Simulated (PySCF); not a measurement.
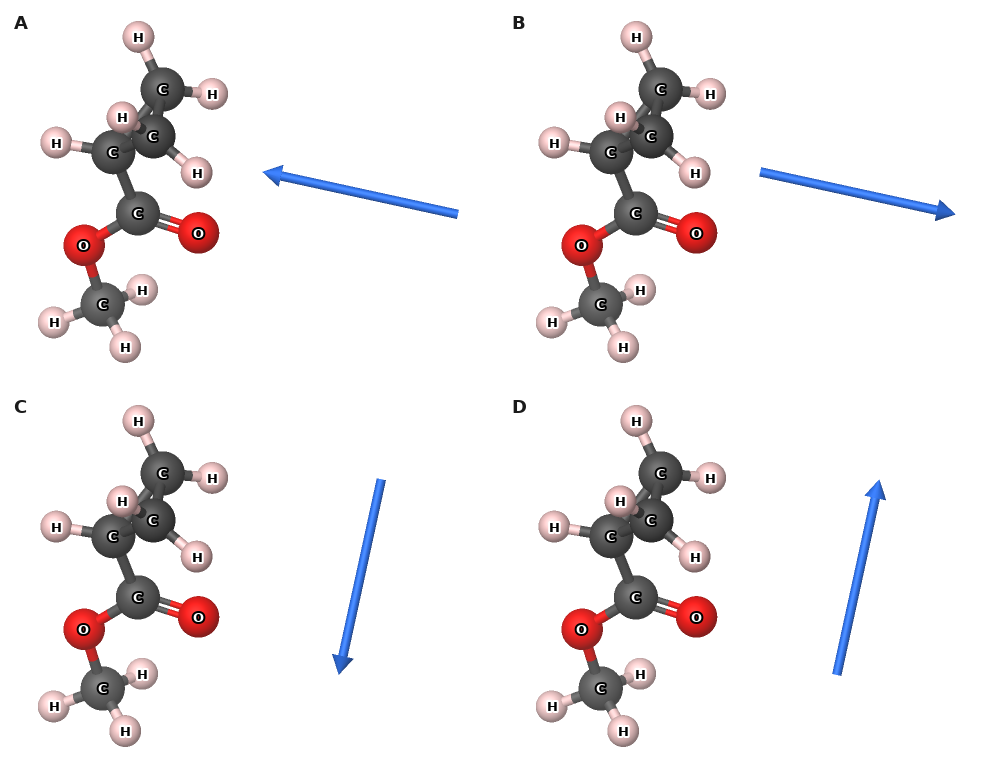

The same molecule four times, each with an arrow. The computed structure is the end point of a PBE0-D3(BJ)/def2-SVP optimisation. No frequency run is at hand to confirm it as a minimum. Method: PBE0/6-31G*, gas phase (PySCF 2.14.0).

Which arrow points along the dipole moment, from the negative to the positive end?

Answer. A. The dipole moment is 1.57 D.

Run time: the PBE0/6-31G* NMR shielding run behind this (15 atoms in its input) needed 9.3 s on one thread (processor not recorded).
